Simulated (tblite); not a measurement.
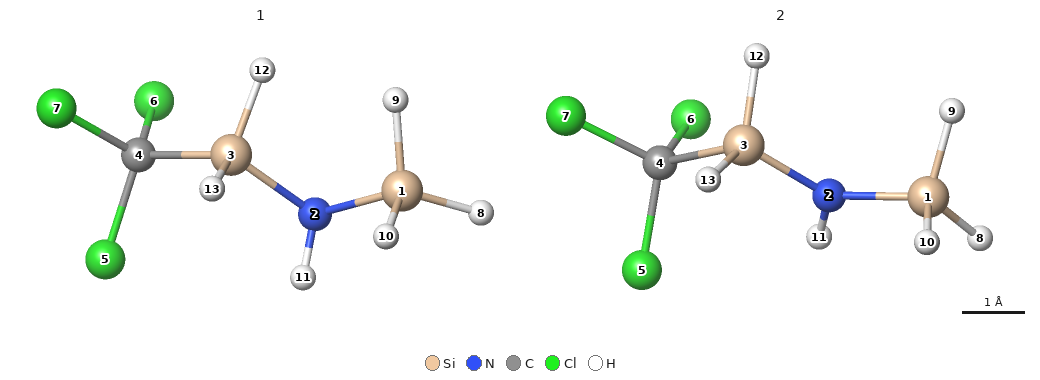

Two geometries of CH₆Cl₃NSi₂, drawn at one scale. One is the start of a relaxation, the other its converged end. A ball-and-stick model, seen at a tilt.

These are results of GFN2-xTB geometry optimisation, gas phase (tblite), not measurements. 

Question: Which geometry has the lower energy?

Answer: Structure 2 is the relaxed one. After 59 geometry steps the energy has fallen by 0.710 eV. The largest move after the best rigid fit is that of H11, 0.77 Å. Largest moves by element: H 0.77 Å, N 0.50 Å, Cl 0.44 Å, Si 0.35 Å, C 0.14 Å. Some distances before and after: N2–Si3 1.798 → 1.711 Å, Si3–C4 1.865 → 1.937 Å, Si1–N2 1.814 → 1.747 Å, N2–H11 1.041 → 1.008 Å. Among the angles between lasting bonds that change: Si1–N2–Si3 104.2° → 127.4°, N2–Si3–H13 107.9° → 115.5°, N2–Si3–C4 112.1° → 104.5°. The run took 1 s on 1 thread of Arm Neoverse N1, on a shared host.
